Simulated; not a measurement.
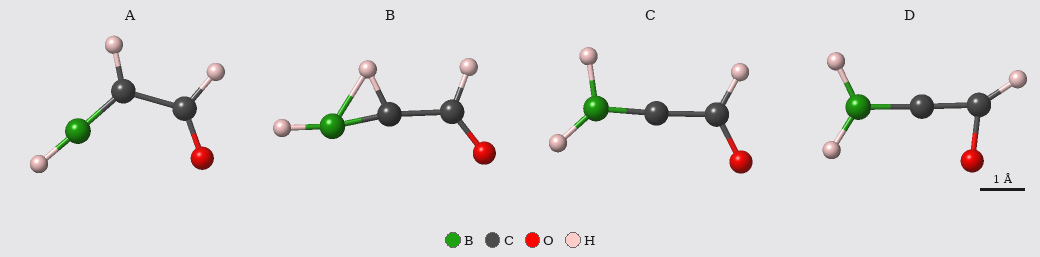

4 geometries from one relaxation of C2H3BO, in shuffled order. The picture is a ball-and-stick view, seen face on.

All numbers below come from RKS PBE0-D4/def2-TZVP. (force threshold 0.005 eV/Å; at most 200 steps)

Q: Put them in the order of the run, from the start to the converged end.

A: D, C, B, A. They are steps 0, 11, 19, 29, at +37.6 kcal/mol, +29.4 kcal/mol, +7.67 kcal/mol relative to the last. Over 27 accepted moves (29 points after the start) the energy falls by 37.6 kcal/mol. The largest force component goes from 1 to 0.0043 eV/Å. The line search rejected the trial steps at points 7, 17 of the run, counted from 0. The largest move after the best rigid fit is that of an H atom, 1.38 Å. Largest moves by element: H 1.38 Å, B 0.55 Å, C 0.55 Å, O 0.24 Å. Some distances before and after: C–H 2.227 → 1.088 Å, B–H 1.169 → 2.150 Å, C–O 1.701 → 2.376 Å, C–C 1.312 → 1.461 Å. New bonds form: C–H (2.23 → 1.09 Å). Bonds break: B–H (1.17 → 2.15 Å). Among the angles between lasting bonds that change: C–B–H 122.3° → 179.0°, B–C–C 178.7° → 122.9°, C–C–O 81.4° → 125.3°.

The PBE0-D4/def2-TZVP relaxation behind this (7 atoms in its input) took 59 s on 2 threads of Arm Neoverse V2. Launch command: `dft run in.yaml --threads 2 --pin off --events-out ev --progress --plain --max-ram 4352MiB`. The host was shared, so the time is rough. The program was a development build.
